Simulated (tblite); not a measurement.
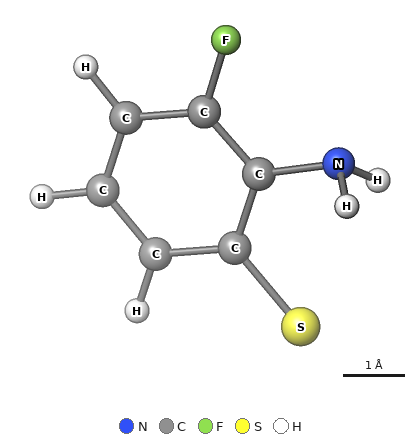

**Figure 1.** The starting structure (ball-and-stick view, seen at an oblique angle). Bond lengths as drawn: C–C 1.37 to 1.42 Å, C–F 1.37 Å, C–H 1.08 Å, C–N 1.43 Å, C–S 1.71 Å and H–N 1.02 Å.

## C6H5FNS (charge −1): saddle-point search

C6H5FNS, charge −1, computed with GFN2-xTB saddle search (eigenvector following) and harmonic vibrations, gas phase (tblite 0.8.0).

Input file
```
{"job": {"xc": "GFN2-xTB", "basis": "xTB", "kind": "saddle"}, "charge": -1, "multiplicity": 1}
N      0.402121     1.767312    -1.471111
C      0.125645     0.708568    -0.543200
C     -0.698882     0.929057     0.535524
F     -1.244855     2.172957     0.730387
C     -1.006714    -0.053496     1.466844
C     -0.451915    -1.314282     1.292632
C      0.378327    -1.574590     0.228307
C      0.688743    -0.583670    -0.717604
S      1.716906    -0.895546    -2.041941
H      1.412828     1.911502    -1.478350
H      0.197111     1.408327    -2.405096
H     -1.660904     0.176092     2.294684
H     -0.675747    -2.096642     2.009103
H      0.817336    -2.555588     0.099822
```

The first line tells a small driver script what to run in tblite; the rest is the geometry in Å.

Run on 1 CPU thread, shared host.

Launch command:
```bash
OMP_NUM_THREADS=1 python <driver script> task.json out
```

Log
```
step      E/eV     max force
  0    -721.44570   0.0512
  1    -721.44481   0.0595
  2    -721.44491   0.0073
  3    -721.44490   0.0014
lowest wavenumbers (cm-1): -292.9 113.2 203.7 223.6 257.8 264.0
```

Trajectory as extended XYZ (Å, eV, eV/Å), 4 frames, from step=0 to step=3
```
14
Properties=species:S:1:pos:R:3:forces:R:3 step=0 energy=-721.44570
N     0.4021    1.7673   -1.4711   -0.0040  -0.0030   0.0010
C     0.1256    0.7086   -0.5432    0.0090  -0.0040  -0.0340
C    -0.6989    0.9291    0.5355    0.0110   0.0020   0.0500
F    -1.2449    2.1730    0.7304   -0.0110  -0.0100  -0.0090
C    -1.0067   -0.0535    1.4668    0.0080  -0.0020  -0.0310
C    -0.4519   -1.3143    1.2926   -0.0170   0.0200   0.0330
C     0.3783   -1.5746    0.2283    0.0190  -0.0080  -0.0210
C     0.6887   -0.5837   -0.7176    0.0020  -0.0020   0.0100
S     1.7169   -0.8955   -2.0419   -0.0080   0.0010   0.0010
H     1.4128    1.9115   -1.4784   -0.0080   0.0160   0.0090
H     0.1971    1.4083   -2.4051    0.0130  -0.0140  -0.0030
H    -1.6609    0.1761    2.2947    0.0020  -0.0010   0.0040
H    -0.6757   -2.0966    2.0091    0.0020  -0.0010  -0.0050
H     0.8173   -2.5556    0.0998   -0.0170   0.0060  -0.0050
14
Properties=species:S:1:pos:R:3:forces:R:3 step=1 energy=-721.44481
N     0.4125    1.7718   -1.4634    0.0370  -0.0180  -0.0430
C     0.1319    0.7109   -0.5392    0.0010   0.0050  -0.0040
C    -0.6967    0.9297    0.5373   -0.0010   0.0000   0.0010
F    -1.2551    2.1691    0.7242    0.0010  -0.0010  -0.0010
C    -1.0072   -0.0537    1.4661    0.0000   0.0000   0.0000
C    -0.4516   -1.3139    1.2935   -0.0010   0.0000   0.0010
C     0.3816   -1.5733    0.2306    0.0010   0.0000  -0.0010
C     0.6978   -0.5804   -0.7111    0.0000  -0.0010   0.0010
S     1.7295   -0.8908   -2.0328    0.0000   0.0000   0.0000
H     1.4291    1.8743   -1.5063   -0.0580  -0.0070  -0.0040
H     0.1580    1.4363   -2.3953    0.0200   0.0200   0.0500
H    -1.6640    0.1748    2.2923    0.0000   0.0000   0.0000
H    -0.6795   -2.0984    2.0062    0.0000   0.0000   0.0000
H     0.8137   -2.5564    0.0979    0.0000   0.0010   0.0000
14
Properties=species:S:1:pos:R:3:forces:R:3 step=2 energy=-721.44491
N     0.4134    1.7717   -1.4629    0.0060  -0.0010  -0.0040
C     0.1325    0.7109   -0.5389    0.0000   0.0000  -0.0010
C    -0.6965    0.9297    0.5373    0.0000   0.0000   0.0000
F    -1.2552    2.1690    0.7238    0.0000   0.0000   0.0000
C    -1.0072   -0.0537    1.4660    0.0000   0.0000   0.0000
C    -0.4518   -1.3140    1.2933    0.0000   0.0000   0.0000
C     0.3818   -1.5733    0.2307    0.0000   0.0000   0.0000
C     0.6987   -0.5802   -0.7105    0.0000   0.0000   0.0000
S     1.7314   -0.8904   -2.0315    0.0000   0.0000   0.0000
H     1.4289    1.8709   -1.5096   -0.0060  -0.0020  -0.0020
H     0.1548    1.4395   -2.3934    0.0010   0.0030   0.0060
H    -1.6642    0.1748    2.2921    0.0000   0.0000   0.0000
H    -0.6802   -2.0985    2.0057    0.0000   0.0000   0.0000
H     0.8136   -2.5565    0.0979    0.0000   0.0000   0.0000
14
Properties=species:S:1:pos:R:3:forces:R:3 step=3 energy=-721.44490
N     0.4125    1.7714   -1.4636    0.0000   0.0010   0.0010
C     0.1322    0.7108   -0.5391    0.0000   0.0000   0.0000
C    -0.6964    0.9297    0.5374    0.0000   0.0000   0.0000
F    -1.2547    2.1692    0.7241    0.0000   0.0000   0.0000
C    -1.0070   -0.0537    1.4661    0.0000   0.0000   0.0000
C    -0.4517   -1.3140    1.2934    0.0000   0.0000   0.0000
C     0.3816   -1.5734    0.2306    0.0000   0.0000   0.0000
C     0.6982   -0.5804   -0.7108    0.0000   0.0000   0.0000
S     1.7306   -0.8907   -2.0321    0.0000   0.0000   0.0000
H     1.4276    1.8740   -1.5076    0.0010   0.0000   0.0000
H     0.1577    1.4371   -2.3942   -0.0010   0.0000  -0.0010
H    -1.6638    0.1749    2.2924    0.0000   0.0000   0.0000
H    -0.6801   -2.0985    2.0058    0.0000   0.0000   0.0000
H     0.8133   -2.5566    0.0977    0.0000   0.0000   0.0000
```

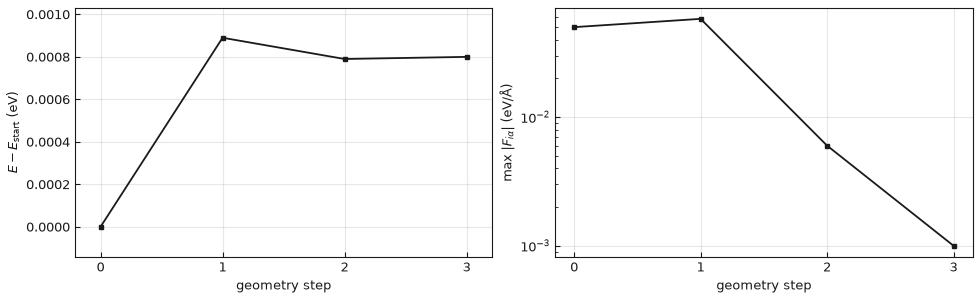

**Figure 2.** Progress of the saddle-point search, step by step (steps are counted from 0).

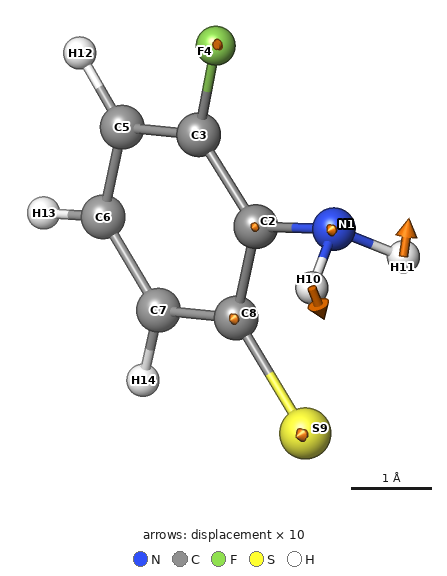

**Figure 3.** The starting structure with the displacements as orange arrows, magnified 10 times (ball-and-stick view, seen at a tilt). The two geometries are laid on each other by the best rigid fit. Over 3 geometry steps the energy rises by 0.001 eV. Largest force component: 0.05 eV/Å at the start, 0.001 eV/Å at the end. The largest moves after the best rigid fit, 0.050 Å, are those of H10 and H11. By element the largest moves are H 0.050 Å, S 0.018 Å, N 0.013 Å, F 0.012 Å, C 0.012 Å. (Atoms are counted from 1 in the order of the input.)

Key numbers

```json
{"quantity": "outcome", "value": "converged"}
{"quantity": "total energy", "value": "−721.4449 eV"}
{"quantity": "point group", "value": "Cs"}
{"quantity": "wall time", "value": "2 s"}
{"quantity": "peak memory", "value": "0.2 GiB"}
```

Hardware: one thread of AMD EPYC 7R13. The machine was shared with other jobs.
